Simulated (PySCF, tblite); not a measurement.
# HF: metal-cation adducts, part 2 of 3

tblite 0.8.0 and PySCF 2.14.0. Atoms count from 0. Earlier steps stand in the parts before.

### 12 Optimising the geometry with GFN2-xTB

This step treats MgHF (+2), `F.[Mg+2]`.

The job: settings as JSON, then the geometry in Å.

```
{"job": {"kind": "relax", "xc": "GFN2-xTB", "basis": "xTB"}, "charge": 2, "multiplicity": 1}
F      0.463700    -0.082600     0.069500
H     -0.452600     0.087700    -0.126100
Mg     2.495200    -0.324700     0.454800
```

Output:

```text
step      E/eV     max force
  0    -120.30503    3.593
  1    -120.49268    1.076
  2    -120.51973    0.618
  3    -120.53729    0.252
  4    -120.54112    0.164
  5    -120.54204    0.148
  6    -120.54303    0.139
  7    -120.54442    0.091
  8    -120.54511    0.042
  9    -120.54519    0.019
 10    -120.54520    0.019
 11    -120.54522    0.021
 12    -120.54529    0.028
 13    -120.54550    0.049
 14    -120.54602    0.104
 15    -120.54646    0.094
 16    -120.54769    0.027
 17    -120.54768    0.011
 18    -120.54776    0.005
```

Step by step:

| step | energy from step 0 (eV) | largest force (eV/Å) |
| --- | --- | --- |
| 0 | 0.0000 | 3.5930 |
| 1 | -0.1876 | 1.0756 |
| 2 | -0.2147 | 0.6176 |
| 3 | -0.2323 | 0.2521 |
| 4 | -0.2361 | 0.1637 |
| 5 | -0.2370 | 0.1480 |
| 6 | -0.2380 | 0.1390 |
| 7 | -0.2394 | 0.0909 |
| 8 | -0.2401 | 0.0415 |
| 9 | -0.2402 | 0.0194 |
| 10 | -0.2402 | 0.0191 |
| 11 | -0.2402 | 0.0206 |
| 12 | -0.2403 | 0.0284 |
| 13 | -0.2405 | 0.0489 |
| 14 | -0.2410 | 0.1039 |
| 15 | -0.2414 | 0.0943 |
| 16 | -0.2427 | 0.0266 |
| 17 | -0.2426 | 0.0112 |
| 18 | -0.2427 | 0.0052 |

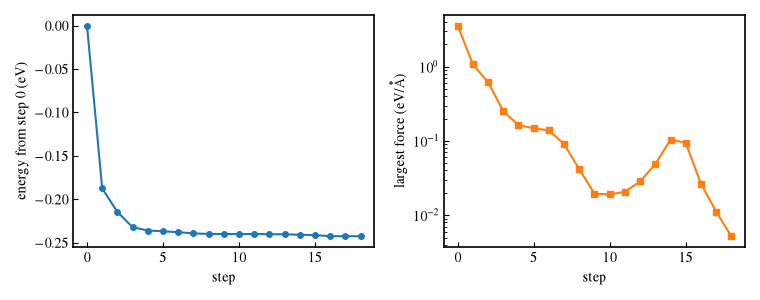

Energy and force, step by step.

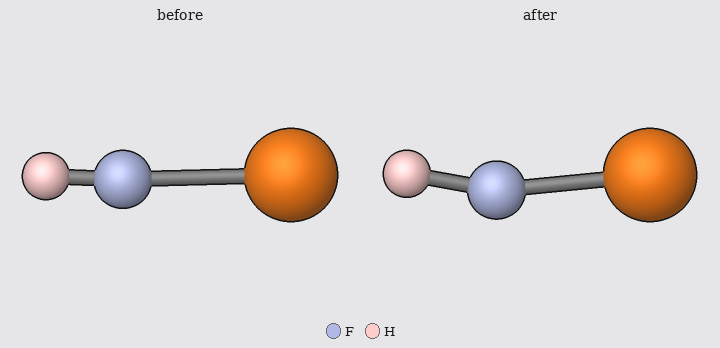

The geometry before (left) and after (right).

Distances of close pairs at the start and the end, largest changes first:

| bond | before (Å) | after (Å) | change (Å) |
| --- | --- | --- | --- |
| F0–H1 | 0.952 | 1.128 | +0.176 |
| F0–Mg2 | 2.082 | 1.908 | -0.174 |

The final coordinates are the input of the step that follows.

### 13 Harmonic vibrations with GFN2-xTB

The job: settings as JSON, then the geometry in Å.

```
{"job": {"kind": "ir", "xc": "GFN2-xTB", "basis": "xTB"}, "charge": 2, "multiplicity": 1}
F      0.554829    -0.190088     0.121387
H     -0.483911     0.153487    -0.154265
Mg     2.435334    -0.283070     0.431105
```

Output:

```text
mode    cm-1     km/mol
  1     236.4    382.03
  2     359.0    139.05
  3    1291.4   1249.97
ZPE 11.286  H(298)-E 23.483  G(298)-E -47.507 kJ/mol  S 238.10 J/(mol K)
```

Which atoms move in the most intense modes:

| cm⁻¹ | km/mol | atoms |
| --- | --- | --- |
| 236 | 382.0 | H1 62 %, F0 26 %, Mg2 12 % |
| 359 | 139.1 | F0 39 %, Mg2 34 %, H1 27 % |
| 1291 | 1250.0 | H1 96 % |

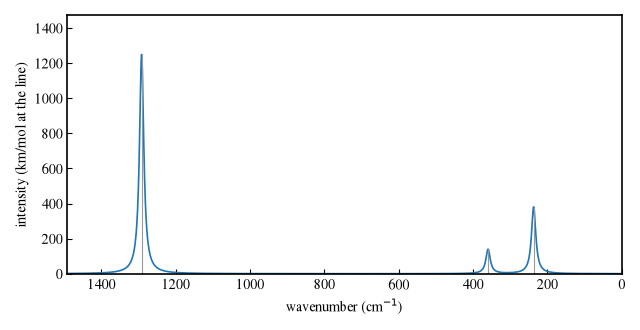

The infrared spectrum from these modes, unscaled. Lines are broadened to a width of 14 cm⁻¹ (Lorentzian).

### 14 Optimising the geometry at PBE0-D3(BJ)/def2-SVP

This step treats MgHF (+2), `F.[Mg+2]`.

The job: settings as JSON, then the geometry in Å.

```
{"job": {"xc": "PBE0", "basis": "def2-SVP", "d3": "d3bj", "grid": 1, "kind": "geom"}, "charge": 2, "multiplicity": 1}
F      0.554829    -0.190088     0.121387
H     -0.483911     0.153487    -0.154265
Mg     2.435334    -0.283070     0.431105
```

Output:

```text
step   0  E = -299.39917883  max force = 0.075404
step   1  E = -299.41405199  max force = 0.037759
step   2  E = -299.39877791  max force = 0.077686
step   3  E = -299.41238449  max force = 0.042340
step   4  E = -299.41544948  max force = 0.007701
step   5  E = -299.41557802  max force = 0.003342
step   6  E = -299.41562247  max force = 0.002076
step   7  E = -299.41575472  max force = 0.000992
step   8  E = -299.41575719  max force = 0.000329
optimisation converged
```

It took 2.4 s on 1 thread of Arm Neoverse V1, shared host.

Relaxation path: (the energy doesn't fall at every step)

| step | energy from step 0 (eV) | largest force component (eV/Å) |
| --- | --- | --- |
| 0 | 0.0000 | 3.8774 |
| 1 | -0.4047 | 1.9416 |
| 2 | 0.0109 | 3.9948 |
| 3 | -0.3593 | 2.1772 |
| 4 | -0.4427 | 0.3960 |
| 5 | -0.4462 | 0.1719 |
| 6 | -0.4475 | 0.1068 |
| 7 | -0.4511 | 0.0510 |
| 8 | -0.4511 | 0.0169 |

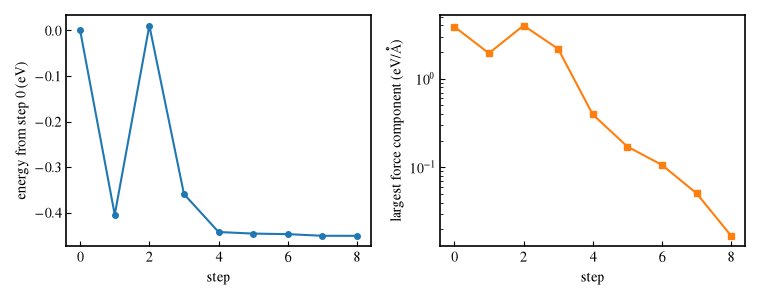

Energy and largest force along the relaxation.

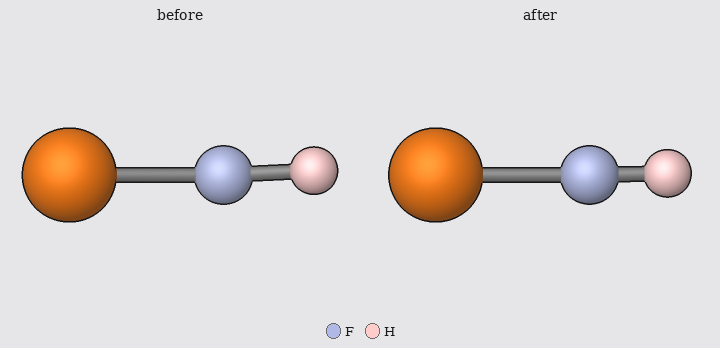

Before and after, at one scale.

Distances of close pairs at the start and the end, largest changes first:

| bond | before (Å) | after (Å) | change (Å) |
| --- | --- | --- | --- |
| F0–H1 | 1.128 | 0.960 | -0.168 |
| F0–Mg2 | 1.908 | 1.891 | -0.017 |

The next job starts from the end point, and lists it.

| at the end point | value |
| --- | --- |
| point group (found at 0.08 Å tolerance) | Cinfv |
| rotational constants (GHz, main isotopes) | 12.056, 12.056 |

### 15 Harmonic vibrations (MgHF (+2)): PBE0-D3(BJ)/def2-SVP

The job: settings as JSON, then the geometry in Å.

```
{"job": {"xc": "PBE0", "basis": "def2-SVP", "d3": "d3bj", "grid": 2, "kind": "hessian"}, "charge": 2, "multiplicity": 1}
F      0.534406    -0.072220     0.064747
H     -0.400634     0.054598    -0.112337
Mg     2.372538    -0.302029     0.445883
```

Output:

```text
coarse grid: 3336 points
cycle   1  E = -299.3712781933  dE =  8.146e-01  |g| = 3.283e-01  |ddm| = 2.002e+00
cycle   2  E = -299.3678887220  dE =  3.389e-03  |g| = 3.715e-01  |ddm| = 3.587e-01
cycle   3  E = -299.3889294723  dE = -2.104e-02  |g| = 3.167e-02  |ddm| = 1.895e-01
cycle   4  E = -299.3890813052  dE = -1.518e-04  |g| = 1.830e-03  |ddm| = 1.587e-02
cycle   5  E = -299.3890818604  dE = -5.552e-07  |g| = 2.509e-04  |ddm| = 1.233e-03
final grid: 28512 points
cycle   6  E = -299.4157491640  dE = -1.412e-05  |g| = 1.142e-03  |ddm| = 7.600e-03
cycle   7  E = -299.4157491356  dE =  2.842e-08  |g| = 1.242e-03  |ddm| = 1.125e-03
cycle   8  E = -299.4157493693  dE = -2.337e-07  |g| = 1.132e-04  |ddm| = 6.386e-04
cycle   9  E = -299.4157493713  dE = -1.988e-09  |g| = 7.585e-06  |ddm| = 5.783e-05
cycle  10  E = -299.4157493713  dE = -1.040e-11  |g| = 8.537e-07  |ddm| = 5.135e-06
converged SCF energy = -299.4157493713

mode    cm-1
  1     308.6
  2     310.4
  3     505.3
  4    3582.9
ZPE 28.155  H(298)-E 39.554  G(298)-E -29.152 kJ/mol  S 230.44 J/(mol K)
```

Wall time 2.9 s (1 thread of Arm Neoverse V1, shared host).

Zero-point energy 28.16 kJ/mol (xTB gave 11.29).

### 16 Single point (MgHF (+2)): wB97X-D3(BJ)/def2-TZVP

Geometry: PBE0-D3(BJ)/def2-SVP.

The job: settings as JSON, then the geometry in Å.

```
{"job": {"kind": "sp", "xc": "wB97X", "basis": "def2-TZVP", "d3": "d3bj", "grid": 2}, "charge": 2, "multiplicity": 1}
F      0.534406    -0.072220     0.064747
H     -0.400634     0.054598    -0.112337
Mg     2.372538    -0.302029     0.445883
```

Output:

```text
coarse grid: 3336 points
cycle   1  E = -299.8023462084  dE =  8.044e-01  |g| = 3.480e-01  |ddm| = 1.748e+00
cycle   2  E = -299.8173104403  dE = -1.496e-02  |g| = 2.425e-01  |ddm| = 2.321e-01
cycle   3  E = -299.8242640722  dE = -6.954e-03  |g| = 5.401e-02  |ddm| = 9.251e-02
cycle   4  E = -299.8246971653  dE = -4.331e-04  |g| = 1.054e-02  |ddm| = 2.548e-02
cycle   5  E = -299.8247149013  dE = -1.774e-05  |g| = 1.164e-03  |ddm| = 6.177e-03
cycle   6  E = -299.8247154911  dE = -5.898e-07  |g| = 2.226e-04  |ddm| = 1.571e-03
final grid: 28512 points
cycle   7  E = -299.8309550763  dE = -4.219e-05  |g| = 5.996e-03  |ddm| = 8.788e-03
cycle   8  E = -299.8309553405  dE = -2.642e-07  |g| = 5.798e-03  |ddm| = 3.724e-03
cycle   9  E = -299.8309594168  dE = -4.076e-06  |g| = 2.066e-04  |ddm| = 1.825e-03
cycle  10  E = -299.8309594256  dE = -8.773e-09  |g| = 5.544e-05  |ddm| = 1.254e-04
converged SCF energy = -299.8309594256
```

Wall time 0.49 s (1 thread of Arm Neoverse V1, shared host).

### 17 Geometry optimisation with GFN2-xTB

This step treats NaHF+, `F.[Na+]`.

The job: settings as JSON, then the geometry in Å.

```
{"job": {"kind": "relax", "xc": "GFN2-xTB", "basis": "xTB"}, "charge": 1, "multiplicity": 1}
F      0.463700    -0.082600     0.069500
H     -0.452600     0.087700    -0.126100
Na     2.751600    -0.355100     0.502400
```

Output:

```text
step      E/eV     max force
  0    -137.89936    0.314
  1    -137.90119    0.254
  2    -137.90529    0.411
  3    -137.92366    1.096
  4    -137.94719    1.537
  5    -137.96099    0.908
  6    -137.96793    0.068
  7    -137.96892    0.074
  8    -137.96919    0.044
  9    -137.96925    0.043
 10    -137.96944    0.037
 11    -137.96970    0.029
 12    -137.96992    0.014
 13    -137.96998    0.005
```

Along the way:

| step | energy from step 0 (eV) | largest force (eV/Å) |
| --- | --- | --- |
| 0 | 0.0000 | 0.3139 |
| 1 | -0.0018 | 0.2543 |
| 2 | -0.0059 | 0.4110 |
| 3 | -0.0243 | 1.0960 |
| 4 | -0.0478 | 1.5367 |
| 5 | -0.0616 | 0.9078 |
| 6 | -0.0686 | 0.0677 |
| 7 | -0.0696 | 0.0743 |
| 8 | -0.0698 | 0.0438 |
| 9 | -0.0699 | 0.0430 |
| 10 | -0.0701 | 0.0371 |
| 11 | -0.0703 | 0.0292 |
| 12 | -0.0706 | 0.0141 |
| 13 | -0.0706 | 0.0052 |

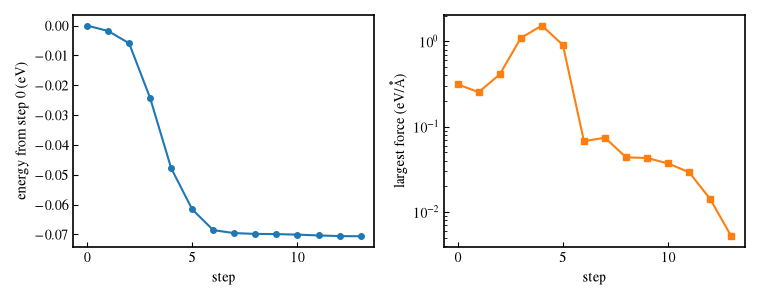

Energy and largest force along the relaxation.

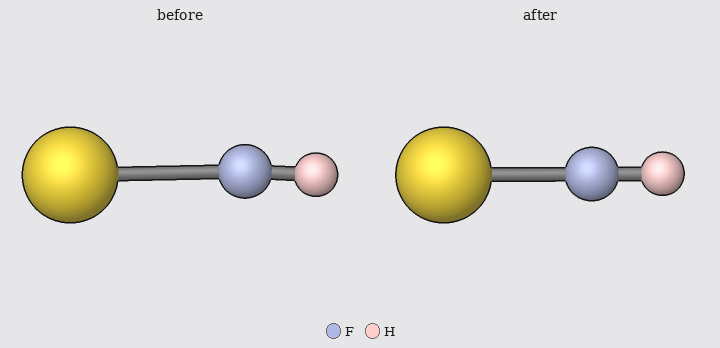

The geometry before (left) and after (right).

Distances of close pairs at the start and the end, largest changes first:

| bond | before (Å) | after (Å) | change (Å) |
| --- | --- | --- | --- |
| F0–Na2 | 2.344 | 1.985 | -0.359 |
| F0–H1 | 0.952 | 0.948 | -0.004 |

The final coordinates are the input of the step that follows.

### 18 Vibrational analysis with GFN2-xTB

The job: settings as JSON, then the geometry in Å.

```
{"job": {"kind": "ir", "xc": "GFN2-xTB", "basis": "xTB"}, "charge": 1, "multiplicity": 1}
F      0.584423    -0.072119     0.083309
H     -0.338213     0.051654    -0.096310
Na     2.516401    -0.329588     0.458805
```

Output:

```text
mode    cm-1     km/mol
  1     242.1     17.26
  2     405.7    451.96
  3     405.8    451.96
  4    3530.8    267.38
ZPE 27.420  H(298)-E 38.999  G(298)-E -30.172 kJ/mol  S 232.00 J/(mol K)
```

The strongest bands and the atoms that carry them (share of the mass-weighted mode):

| cm⁻¹ | km/mol | atoms |
| --- | --- | --- |
| 242 | 17.3 | F0 51 %, Na2 47 % |
| 406 | 452.0 | H1 89 %, F0 10 % |
| 406 | 452.0 | H1 89 %, F0 10 % |
| 3531 | 267.4 | H1 95 % |

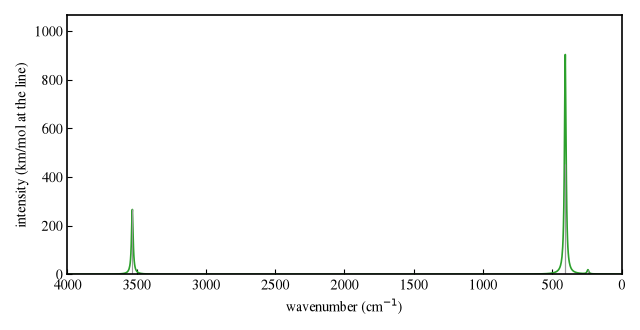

The infrared spectrum from these modes, unscaled. Lines are broadened to a width of 14 cm⁻¹ (Lorentzian).

### 19 Relaxing the molecule at PBE0-D3(BJ)/def2-SVP

This step treats NaHF+, `F.[Na+]`.

The job: settings as JSON, then the geometry in Å.

```
{"job": {"xc": "PBE0", "basis": "def2-SVP", "d3": "d3bj", "grid": 1, "kind": "geom"}, "charge": 1, "multiplicity": 1}
F      0.584423    -0.072119     0.083309
H     -0.338213     0.051654    -0.096310
Na     2.516401    -0.329588     0.458805
```

Output:

```text
step   0  E = -262.21695879  max force = 0.029641
step   1  E = -262.21865195  max force = 0.006939
step   2  E = -262.21878714  max force = 0.002886
step   3  E = -262.21894255  max force = 0.001695
step   4  E = -262.21894379  max force = 0.000276
optimisation converged
```

Wall time 1.2 s (1 thread of Arm Neoverse V1, shared host).

The steps of the relaxation:

| step | energy from step 0 (eV) | largest force component (eV/Å) |
| --- | --- | --- |
| 0 | 0.0000 | 1.5242 |
| 1 | -0.0461 | 0.3568 |
| 2 | -0.0498 | 0.1484 |
| 3 | -0.0540 | 0.0872 |
| 4 | -0.0540 | 0.0142 |

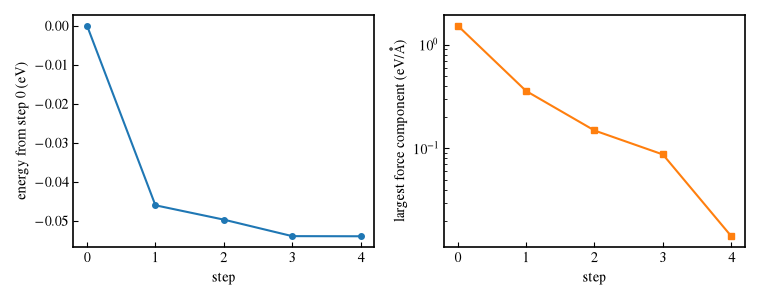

Energy and force, step by step.

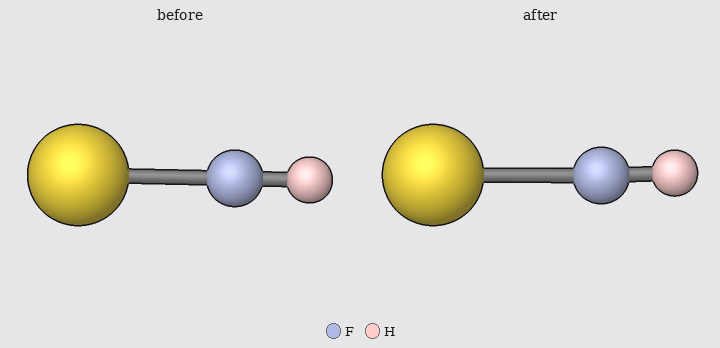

The geometry before (left) and after (right).

Close pairs (by a distance rule), those that changed most:

| bond | before (Å) | after (Å) | change (Å) |
| --- | --- | --- | --- |
| F0–Na2 | 1.985 | 2.133 | +0.148 |
| F0–H1 | 0.948 | 0.932 | -0.016 |

The end geometry stands in the next job.

| at the end point | value |
| --- | --- |
| point group (found at 0.08 Å tolerance) | Cinfv |
| rotational constants (GHz, main isotopes) | 9.780, 9.780 |

### 20 Harmonic vibrations (NaHF+): PBE0-D3(BJ)/def2-SVP

The job: settings as JSON, then the geometry in Å.

```
{"job": {"xc": "PBE0", "basis": "def2-SVP", "d3": "d3bj", "grid": 2, "kind": "hessian"}, "charge": 1, "multiplicity": 1}
F      0.531081    -0.067418     0.069267
H     -0.383178     0.060394    -0.056882
Na     2.614898    -0.342803     0.433373
```

Output:

```text
coarse grid: 3336 points
cycle   1  E = -262.1642156861  dE =  1.483e-01  |g| = 4.349e-01  |ddm| = 1.159e+00
cycle   2  E = -262.1514275858  dE =  1.279e-02  |g| = 5.318e-01  |ddm| = 4.984e-01
cycle   3  E = -262.1945370675  dE = -4.311e-02  |g| = 2.044e-02  |ddm| = 2.729e-01
cycle   4  E = -262.1945977330  dE = -6.067e-05  |g| = 1.876e-03  |ddm| = 1.067e-02
cycle   5  E = -262.1945982970  dE = -5.641e-07  |g| = 7.149e-05  |ddm| = 1.185e-03
final grid: 28296 points
cycle   6  E = -262.2189379637  dE = -2.242e-05  |g| = 2.263e-03  |ddm| = 9.712e-03
cycle   7  E = -262.2189382177  dE = -2.540e-07  |g| = 1.514e-03  |ddm| = 1.627e-03
cycle   8  E = -262.2189385161  dE = -2.984e-07  |g| = 5.314e-04  |ddm| = 1.007e-03
cycle   9  E = -262.2189385588  dE = -4.263e-08  |g| = 1.891e-05  |ddm| = 2.603e-04
cycle  10  E = -262.2189385588  dE = -5.446e-11  |g| = 1.297e-06  |ddm| = 1.188e-05
converged SCF energy = -262.2189385588

mode    cm-1
  1     187.7
  2     194.8
  3     290.6
  4    4005.7
ZPE 27.985  H(298)-E 40.813  G(298)-E -31.475 kJ/mol  S 242.45 J/(mol K)
```

Run time: 2.5 s. Hardware: 1 thread of Arm Neoverse V1, shared host.

Zero-point energy 27.98 kJ/mol (xTB gave 27.42).

(Part 2 of 3 ends here.)
